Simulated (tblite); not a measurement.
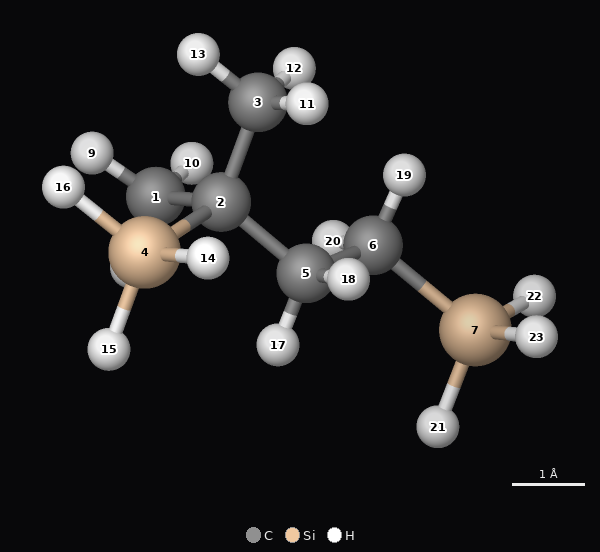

Figure 1. The structure as given in the input (ball-and-stick view, seen at a tilt; atoms are numbered from 1 in the order of the input). Bond lengths as drawn: C–C 1.53 to 1.57 Å, C–H 1.08 to 1.11 Å, C–Si 1.88 to 2.01 Å and H–Si 1.48 to 1.50 Å.

# Geometry relaxation, with input and output: C₅H₁₆Si₂ (part 1 of 2)

System: C₅H₁₆Si₂, SMILES CC(C)([SiH3])CC[SiH3].
Method: GFN2-xTB geometry optimisation, gas phase (tblite 0.8.0).

It belongs to a series of runs on one base structure; here: Si replaced by C.

The program's output
```
step      E/eV     max force
  0    -607.18247    1.142
  1    -607.24239    0.658
  2    -607.27901    0.342
  3    -607.29194    0.371
  4    -607.30758    0.263
  5    -607.31300    0.138
  6    -607.31687    0.128
  7    -607.31928    0.111
  8    -607.32142    0.095
  9    -607.32305    0.080
 10    -607.32440    0.069
 11    -607.32542    0.076
 12    -607.32617    0.067
 13    -607.32672    0.058
 14    -607.32722    0.071
 15    -607.32771    0.058
 16    -607.32813    0.052
 17    -607.32840    0.030
 18    -607.32857    0.025
 19    -607.32872    0.029
 20    -607.32888    0.036
 21    -607.32903    0.031
 22    -607.32915    0.021
 23    -607.32925    0.023
 24    -607.32938    0.029
 25    -607.32954    0.034
 26    -607.32969    0.028
 27    -607.32979    0.020
 28    -607.32987    0.020
 29    -607.32997    0.023
 30    -607.33012    0.031
 31    -607.33030    0.037
 32    -607.33044    0.025
 33    -607.33053    0.023
 34    -607.33059    0.019
 35    -607.33065    0.022
 36    -607.33070    0.019
 37    -607.33074    0.011
 38    -607.33077    0.012
 39    -607.33081    0.021
 40    -607.33085    0.027
 41    -607.33090    0.024
 42    -607.33095    0.014
 43    -607.33098    0.016
 44    -607.33102    0.016
 45    -607.33107    0.021
 46    -607.33111    0.016
 47    -607.33114    0.010
```

Trajectory as extended XYZ (Å, eV, eV/Å), 21 of the 48 frames kept, from step=0 to step=47
```
23
Properties=species:S:1:pos:R:3:forces:R:3 step=0 energy=-607.18247
C    -1.1679   -1.1899   -1.0588   -0.3320   0.2170   0.2310
C    -0.9729   -0.0531   -0.0329   -0.1300  -0.4190   1.0540
C    -1.3235    1.2947   -0.6664   -0.5360   0.0660  -0.1230
Si   -2.2118   -0.3705    1.5195    0.7040   0.0670  -0.6400
C     0.4965   -0.0522    0.5278   -0.3490   0.0390  -0.5880
C     1.5862    0.1824   -0.5378   -0.2390   0.1470   0.2100
Si    3.3491    0.1928    0.1255    0.5840   0.1040   0.6680
H    -0.8774   -2.1568   -0.6461    0.0150   0.1410   0.0340
H    -2.2212   -1.2626   -1.3660    0.2760   0.0810   0.1670
H    -0.5925   -1.0143   -1.9607    0.1500   0.0600  -0.0970
H    -1.1562    2.1294    0.0184    0.0880  -0.1910  -0.0060
H    -0.7488    1.4784   -1.5738    0.0400  -0.0400   0.0190
H    -2.3941    1.3337   -0.9523    0.5320  -0.1420   0.1400
H    -2.0137    0.7186    2.5071   -0.0730  -0.2590  -0.2370
H    -1.8698   -1.6808    2.1356   -0.1120   0.3660  -0.1710
H    -3.6073   -0.3843    1.0273    0.2870   0.0110   0.1010
H     0.6972   -1.0030    1.0301   -0.1160  -0.0320  -0.1390
H     0.5862    0.7176    1.2969   -0.0870   0.1000  -0.0790
H     1.4289    1.1473   -1.0276   -0.1800  -0.1280  -0.0460
H     1.5438   -0.5918   -1.2988   -0.2230  -0.0410  -0.1460
H     3.6493   -1.1102    0.7705   -0.0470   0.2840  -0.1510
H     4.3063    0.4258   -0.9787   -0.1980  -0.0400   0.1880
H     3.5089    1.2757    1.1512   -0.0540  -0.3870  -0.3890
23
Properties=species:S:1:pos:R:3:forces:R:3 step=2 energy=-607.27901
C    -1.1736   -1.1819   -1.0498    0.1100   0.0650   0.0830
C    -0.9811   -0.0633   -0.0024    0.0040   0.1350  -0.2710
C    -1.3336    1.2922   -0.6657    0.2220  -0.1930   0.1750
Si   -2.1855   -0.3678    1.4955    0.1120   0.0300  -0.1190
C     0.4847   -0.0509    0.5139   -0.0100   0.0000   0.1320
C     1.5812    0.1850   -0.5325    0.0700  -0.0450  -0.0190
Si    3.3660    0.1961    0.1476   -0.1670  -0.0520  -0.0700
H    -0.8773   -2.1504   -0.6450    0.0020   0.0810   0.0410
H    -2.2143   -1.2589   -1.3597   -0.0380   0.0780   0.0880
H    -0.5888   -1.0113   -1.9598   -0.0220   0.1040   0.2180
H    -1.1531    2.1217    0.0181    0.0430  -0.0820   0.0360
H    -0.7483    1.4753   -1.5711   -0.0160  -0.1440   0.1310
H    -2.3806    1.3277   -0.9486   -0.1100  -0.1070  -0.0100
H    -2.0165    0.7074    2.4965   -0.0160  -0.1660  -0.1940
H    -1.8742   -1.6657    2.1282   -0.0300   0.1910  -0.1200
H    -3.5934   -0.3837    1.0315    0.3200   0.0170   0.0490
H     0.6919   -1.0023    1.0223   -0.1030   0.0360  -0.1620
H     0.5818    0.7196    1.2907   -0.1030   0.0010  -0.1550
H     1.4212    1.1432   -1.0300   -0.1150  -0.0400  -0.0370
H     1.5350   -0.5909   -1.3023   -0.1090   0.0870   0.0280
H     3.6481   -1.1004    0.7655    0.0360  -0.0060   0.0220
H     4.2981    0.4242   -0.9707   -0.1070  -0.0180   0.1240
H     3.5075    1.2623    1.1379    0.0260   0.0290   0.0320
23
Properties=species:S:1:pos:R:3:forces:R:3 step=5 energy=-607.31300
C    -1.1713   -1.1746   -1.0408   -0.0230  -0.0480  -0.0410
C    -0.9774   -0.0600   -0.0081    0.1040  -0.0220  -0.0060
C    -1.3284    1.2809   -0.6563   -0.0590   0.0910  -0.0670
Si   -2.1648   -0.3640    1.4755    0.0110  -0.0020   0.0230
C     0.4804   -0.0495    0.5116    0.0660   0.0110  -0.0500
C     1.5797    0.1844   -0.5316   -0.0950   0.0230  -0.0600
Si    3.3565    0.1928    0.1515   -0.1370  -0.0150  -0.0080
H    -0.8761   -2.1412   -0.6387    0.0260  -0.0140   0.0780
H    -2.2134   -1.2492   -1.3478   -0.0300   0.0560   0.0500
H    -0.5868   -0.9989   -1.9422    0.0540   0.0800  -0.0050
H    -1.1470    2.1107    0.0234    0.0250  -0.0190   0.0760
H    -0.7472    1.4599   -1.5595    0.0670  -0.0640  -0.0250
H    -2.3788    1.3141   -0.9454    0.0040  -0.0670   0.0410
H    -2.0178    0.6905    2.4756    0.0590   0.0890   0.0100
H    -1.8769   -1.6450    2.1145    0.0750  -0.0890  -0.0130
H    -3.5602   -0.3816    1.0353   -0.0010   0.0170  -0.1010
H     0.6800   -1.0026    1.0065   -0.0340  -0.0700   0.0020
H     0.5702    0.7239    1.2774   -0.0390   0.0660   0.0280
H     1.4073    1.1375   -1.0339   -0.0400   0.0220  -0.0120
H     1.5208   -0.5847   -1.3028   -0.0440  -0.0320  -0.0250
H     3.6513   -1.0986    0.7666    0.0190  -0.0650   0.0530
H     4.2857    0.4221   -0.9573   -0.0080   0.0040  -0.0110
H     3.5092    1.2604    1.1365    0.0020   0.0460   0.0630
23
Properties=species:S:1:pos:R:3:forces:R:3 step=7 energy=-607.31928
C    -1.1710   -1.1755   -1.0408    0.0190   0.0180   0.0130
C    -0.9713   -0.0595   -0.0114   -0.0650  -0.0150   0.0860
C    -1.3286    1.2824   -0.6571    0.0270  -0.0190   0.0000
Si   -2.1595   -0.3633    1.4728    0.0340  -0.0130   0.0280
C     0.4832   -0.0487    0.5098   -0.0420  -0.0040   0.0120
C     1.5743    0.1852   -0.5357   -0.0250   0.0060  -0.0410
Si    3.3457    0.1909    0.1516    0.0460   0.0090   0.0800
H    -0.8743   -2.1398   -0.6324    0.0070   0.0000   0.0210
H    -2.2154   -1.2434   -1.3419    0.0060   0.0250   0.0230
H    -0.5833   -0.9911   -1.9380    0.0230   0.0100  -0.0430
H    -1.1441    2.1070    0.0293    0.0010  -0.0130   0.0130
H    -0.7429    1.4524   -1.5583    0.0320   0.0090  -0.0450
H    -2.3793    1.3067   -0.9423    0.0070  -0.0220   0.0210
H    -2.0140    0.6924    2.4713    0.0610   0.0900   0.0190
H    -1.8724   -1.6459    2.1104    0.0730  -0.0760  -0.0120
H    -3.5523   -0.3800    1.0294   -0.0300   0.0150  -0.1060
H     0.6752   -1.0064    1.0026    0.0040   0.0050   0.0030
H     0.5651    0.7285    1.2754    0.0030  -0.0040   0.0000
H     1.4012    1.1380   -1.0359   -0.0400   0.0450  -0.0320
H     1.5145   -0.5852   -1.3045   -0.0430  -0.0380  -0.0460
H     3.6530   -1.1021    0.7702   -0.0260   0.0200   0.0090
H     4.2819    0.4218   -0.9546   -0.0410  -0.0050   0.0150
H     3.5095    1.2627    1.1402   -0.0320  -0.0420  -0.0160
23
Properties=species:S:1:pos:R:3:forces:R:3 step=9 energy=-607.32305
C    -1.1694   -1.1751   -1.0403    0.0240   0.0360   0.0310
C    -0.9708   -0.0599   -0.0092   -0.0520   0.0060   0.0130
C    -1.3269    1.2821   -0.6577    0.0430  -0.0590   0.0330
Si   -2.1555   -0.3639    1.4744   -0.0390  -0.0100   0.0630
C     0.4825   -0.0484    0.5095   -0.0420  -0.0030   0.0130
C     1.5693    0.1861   -0.5410    0.0270  -0.0090   0.0100
Si    3.3407    0.1900    0.1557    0.0250  -0.0030   0.0010
H    -0.8727   -2.1388   -0.6272   -0.0060   0.0280  -0.0340
H    -2.2161   -1.2379   -1.3367    0.0420  -0.0030  -0.0010
H    -0.5799   -0.9855   -1.9377   -0.0320  -0.0340   0.0130
H    -1.1422    2.1037    0.0337   -0.0060  -0.0130  -0.0440
H    -0.7382    1.4481   -1.5601   -0.0290   0.0240   0.0180
H    -2.3791    1.3006   -0.9390    0.0300   0.0140  -0.0010
H    -2.0072    0.6998    2.4696    0.0440   0.0200  -0.0210
H    -1.8643   -1.6519    2.1068    0.0480  -0.0090  -0.0270
H    -3.5487   -0.3779    1.0182    0.0410   0.0100  -0.0550
H     0.6725   -1.0084    1.0005    0.0270   0.0460   0.0030
H     0.5622    0.7310    1.2744    0.0290  -0.0410  -0.0130
H     1.3947    1.1411   -1.0393   -0.0210  -0.0100  -0.0170
H     1.5077   -0.5877   -1.3085   -0.0270   0.0190  -0.0110
H     3.6523   -1.1033    0.7735   -0.0410   0.0350   0.0030
H     4.2767    0.4213   -0.9519   -0.0430  -0.0080   0.0280
H     3.5075    1.2620    1.1423   -0.0410  -0.0340  -0.0040
23
Properties=species:S:1:pos:R:3:forces:R:3 step=12 energy=-607.32617
C    -1.1671   -1.1719   -1.0370   -0.0200  -0.0150   0.0020
C    -0.9733   -0.0605   -0.0048    0.0420  -0.0040   0.0020
C    -1.3236    1.2778   -0.6558   -0.0280   0.0210   0.0040
Si   -2.1556   -0.3653    1.4814    0.0130   0.0070  -0.0160
C     0.4796   -0.0483    0.5091    0.0370   0.0010  -0.0020
C     1.5662    0.1863   -0.5440   -0.0220  -0.0020   0.0130
Si    3.3365    0.1889    0.1583   -0.0590  -0.0010  -0.0320
H    -0.8716   -2.1355   -0.6264    0.0080  -0.0140  -0.0140
H    -2.2126   -1.2341   -1.3328   -0.0100  -0.0170  -0.0190
H    -0.5803   -0.9844   -1.9361   -0.0120  -0.0100   0.0150
H    -1.1409    2.1002    0.0330    0.0090   0.0240  -0.0080
H    -0.7374    1.4466   -1.5592   -0.0150  -0.0030   0.0230
H    -2.3752    1.2973   -0.9364   -0.0050   0.0180  -0.0160
H    -1.9966    0.7079    2.4660    0.0180  -0.0160  -0.0140
H    -1.8522   -1.6577    2.1009    0.0170   0.0200  -0.0110
H    -3.5413   -0.3751    1.0028    0.0290   0.0010  -0.0090
H     0.6736   -1.0061    0.9997    0.0260  -0.0020   0.0190
H     0.5632    0.7295    1.2730    0.0250   0.0020   0.0170
H     1.3877    1.1413   -1.0433    0.0090  -0.0330   0.0090
H     1.4993   -0.5870   -1.3125    0.0010   0.0280   0.0120
H     3.6470   -1.1014    0.7772   -0.0340  -0.0070   0.0190
H     4.2687    0.4201   -0.9477    0.0080   0.0020  -0.0180
H     3.5009    1.2582    1.1445   -0.0370   0.0010   0.0240
23
Properties=species:S:1:pos:R:3:forces:R:3 step=14 energy=-607.32722
C    -1.1674   -1.1715   -1.0353   -0.0100  -0.0210  -0.0070
C    -0.9720   -0.0608   -0.0032    0.0070   0.0010   0.0040
C    -1.3238    1.2771   -0.6543   -0.0120   0.0250   0.0000
Si   -2.1547   -0.3653    1.4828    0.0530   0.0070  -0.0470
C     0.4807   -0.0483    0.5093    0.0090  -0.0040   0.0240
C     1.5642    0.1860   -0.5439   -0.0130   0.0010  -0.0100
Si    3.3317    0.1884    0.1569    0.0080   0.0070   0.0150
H    -0.8707   -2.1353   -0.6277    0.0070  -0.0330   0.0080
H    -2.2118   -1.2343   -1.3331   -0.0300  -0.0130  -0.0060
H    -0.5817   -0.9852   -1.9343    0.0110   0.0070  -0.0120
H    -1.1399    2.1009    0.0316    0.0050   0.0310   0.0180
H    -0.7387    1.4463   -1.5571    0.0110  -0.0060  -0.0110
H    -2.3742    1.2979   -0.9369   -0.0280   0.0080  -0.0050
H    -1.9915    0.7092    2.4636    0.0100  -0.0070   0.0060
H    -1.8467   -1.6578    2.0979    0.0090   0.0100   0.0030
H    -3.5363   -0.3741    0.9969   -0.0010  -0.0010  -0.0020
H     0.6763   -1.0049    1.0009    0.0200  -0.0200   0.0180
H     0.5658    0.7286    1.2737    0.0170   0.0170   0.0200
H     1.3859    1.1390   -1.0441   -0.0020   0.0190  -0.0010
H     1.4965   -0.5847   -1.3130   -0.0010  -0.0180  -0.0110
H     3.6421   -1.1007    0.7797   -0.0350  -0.0020   0.0080
H     4.2661    0.4198   -0.9473    0.0040   0.0010  -0.0140
H     3.4954    1.2565    1.1468   -0.0390  -0.0110   0.0040
23
Properties=species:S:1:pos:R:3:forces:R:3 step=16 energy=-607.32813
C    -1.1681   -1.1727   -1.0344    0.0120  -0.0040  -0.0100
C    -0.9701   -0.0608   -0.0022   -0.0190   0.0070  -0.0190
C    -1.3247    1.2782   -0.6529    0.0180   0.0040  -0.0040
Si   -2.1508   -0.3648    1.4813    0.0190   0.0020  -0.0160
C     0.4824   -0.0485    0.5112   -0.0150  -0.0020   0.0130
C     1.5616    0.1858   -0.5446    0.0190   0.0020  -0.0180
Si    3.3275    0.1884    0.1563    0.0480   0.0020   0.0200
H    -0.8696   -2.1373   -0.6283   -0.0080  -0.0090   0.0080
H    -2.2130   -1.2355   -1.3337   -0.0030  -0.0090   0.0160
H    -0.5824   -0.9855   -1.9333    0.0080   0.0050  -0.0160
H    -1.1387    2.1037    0.0315   -0.0090   0.0060   0.0100
H    -0.7392    1.4455   -1.5557    0.0120   0.0020  -0.0190
H    -2.3751    1.2990   -0.9375   -0.0070   0.0030   0.0170
H    -1.9860    0.7099    2.4617    0.0030  -0.0100   0.0080
H    -1.8408   -1.6572    2.0953    0.0020   0.0080   0.0080
H    -3.5313   -0.3732    0.9912    0.0030  -0.0030   0.0100
H     0.6802   -1.0051    1.0033    0.0050  -0.0050   0.0040
H     0.5695    0.7289    1.2757    0.0050   0.0050   0.0040
H     1.3840    1.1382   -1.0450   -0.0130   0.0380  -0.0030
H     1.4936   -0.5838   -1.3142   -0.0070  -0.0330  -0.0140
H     3.6348   -1.1002    0.7827   -0.0320   0.0030  -0.0010
H     4.2640    0.4195   -0.9478   -0.0080  -0.0020   0.0070
H     3.4874    1.2543    1.1494   -0.0330  -0.0090  -0.0050
23
Properties=species:S:1:pos:R:3:forces:R:3 step=19 energy=-607.32872
C    -1.1676   -1.1737   -1.0349    0.0060   0.0070  -0.0030
C    -0.9696   -0.0604   -0.0033    0.0170  -0.0010  -0.0040
C    -1.3239    1.2795   -0.6530    0.0060  -0.0030  -0.0090
Si   -2.1475   -0.3644    1.4796   -0.0090  -0.0010   0.0120
C     0.4831   -0.0486    0.5122    0.0130   0.0050  -0.0250
C     1.5616    0.1860   -0.5466    0.0020   0.0020  -0.0010
Si    3.3280    0.1884    0.1570   -0.0210  -0.0030  -0.0090
H    -0.8698   -2.1389   -0.6280   -0.0030   0.0140  -0.0010
H    -2.2134   -1.2371   -1.3323    0.0130  -0.0040   0.0110
H    -0.5823   -0.9855   -1.9342   -0.0030  -0.0070  -0.0070
H    -1.1388    2.1054    0.0321   -0.0010  -0.0140  -0.0060
H    -0.7386    1.4455   -1.5566   -0.0020   0.0100  -0.0060
H    -2.3755    1.3002   -0.9360    0.0150   0.0020   0.0130
H    -1.9823    0.7092    2.4613    0.0010  -0.0080   0.0060
H    -1.8370   -1.6560    2.0947    0.0010   0.0040   0.0080
H    -3.5279   -0.3729    0.9890    0.0020  -0.0030   0.0150
H     0.6828   -1.0052    1.0049   -0.0090   0.0130  -0.0120
H     0.5721    0.7293    1.2769   -0.0060  -0.0080  -0.0160
H     1.3818    1.1404   -1.0453    0.0010  -0.0110   0.0070
H     1.4914   -0.5857   -1.3157    0.0020   0.0090   0.0100
H     3.6272   -1.1003    0.7847   -0.0160  -0.0130   0.0040
H     4.2624    0.4192   -0.9476    0.0100   0.0000   0.0040
H     3.4791    1.2527    1.1511   -0.0180   0.0110   0.0090
23
Properties=species:S:1:pos:R:3:forces:R:3 step=21 energy=-607.32903
C    -1.1665   -1.1736   -1.0355   -0.0030   0.0020   0.0030
C    -0.9684   -0.0600   -0.0046    0.0160  -0.0030   0.0110
C    -1.3225    1.2797   -0.6538   -0.0050  -0.0010  -0.0010
Si   -2.1461   -0.3642    1.4795    0.0100   0.0000  -0.0010
C     0.4841   -0.0482    0.5108    0.0080   0.0020  -0.0100
C     1.5622    0.1863   -0.5481   -0.0160   0.0000   0.0050
Si    3.3274    0.1881    0.1571   -0.0310   0.0000  -0.0010
H    -0.8703   -2.1385   -0.6278    0.0150   0.0060   0.0020
H    -2.2125   -1.2385   -1.3303   -0.0030   0.0050  -0.0040
H    -0.5824   -0.9861   -1.9357   -0.0030  -0.0090  -0.0060
H    -1.1392    2.1051    0.0320    0.0170  -0.0050  -0.0010
H    -0.7382    1.4465   -1.5579   -0.0050   0.0110  -0.0020
H    -2.3745    1.3010   -0.9337    0.0010  -0.0030  -0.0060
H    -1.9802    0.7078    2.4617    0.0020   0.0030   0.0110
H    -1.8348   -1.6547    2.0952    0.0030  -0.0060   0.0090
H    -3.5258   -0.3731    0.9896   -0.0120  -0.0030   0.0100
H     0.6834   -1.0041    1.0046   -0.0050   0.0000  -0.0150
H     0.5730    0.7288    1.2760   -0.0050   0.0050  -0.0140
H     1.3805    1.1412   -1.0450    0.0100  -0.0180  -0.0030
H     1.4902   -0.5865   -1.3158    0.0080   0.0180   0.0010
H     3.6211   -1.1013    0.7860   -0.0080  -0.0100   0.0020
H     4.2623    0.4190   -0.9468    0.0170   0.0000   0.0060
H     3.4724    1.2526    1.1525   -0.0100   0.0060   0.0030
23
Properties=species:S:1:pos:R:3:forces:R:3 step=24 energy=-607.32938
C    -1.1654   -1.1733   -1.0358   -0.0020  -0.0070  -0.0010
C    -0.9660   -0.0598   -0.0053   -0.0250   0.0030  -0.0090
C    -1.3211    1.2798   -0.6545   -0.0010   0.0030   0.0040
Si   -2.1433   -0.3641    1.4794    0.0000  -0.0010   0.0050
C     0.4855   -0.0478    0.5088   -0.0180  -0.0030   0.0130
C     1.5613    0.1865   -0.5495    0.0060   0.0000  -0.0080
Si    3.3239    0.1878    0.1575    0.0190  -0.0010   0.0120
H    -0.8686   -2.1376   -0.6274    0.0170  -0.0030   0.0020
H    -2.2119   -1.2391   -1.3285   -0.0060   0.0070  -0.0060
H    -0.5831   -0.9878   -1.9378   -0.0050  -0.0020   0.0030
H    -1.1370    2.1043    0.0318    0.0180   0.0050   0.0030
H    -0.7386    1.4489   -1.5595   -0.0050   0.0010   0.0020
H    -2.3734    1.3014   -0.9321   -0.0070  -0.0050  -0.0110
H    -1.9775    0.7067    2.4636    0.0020   0.0020   0.0030
H    -1.8316   -1.6542    2.0968    0.0030  -0.0030   0.0020
H    -3.5246   -0.3737    0.9914    0.0020  -0.0020   0.0120
H     0.6836   -1.0034    1.0023    0.0050  -0.0140  -0.0030
H     0.5736    0.7293    1.2733    0.0020   0.0150   0.0020
H     1.3800    1.1406   -1.0457    0.0030   0.0120  -0.0210
H     1.4898   -0.5855   -1.3166    0.0040  -0.0040  -0.0220
H     3.6127   -1.1033    0.7877   -0.0060   0.0080  -0.0060
H     4.2637    0.4186   -0.9441   -0.0010  -0.0040   0.0290
H     3.4632    1.2527    1.1543   -0.0040  -0.0060  -0.0070
```

The GFN2-xTB geometry optimisation behind this (23 atoms in its input) took 1.2 s of wall time on one thread of Intel Xeon at 2.5 GHz, with a peak memory of 0.18 GiB. The host was shared with other jobs.
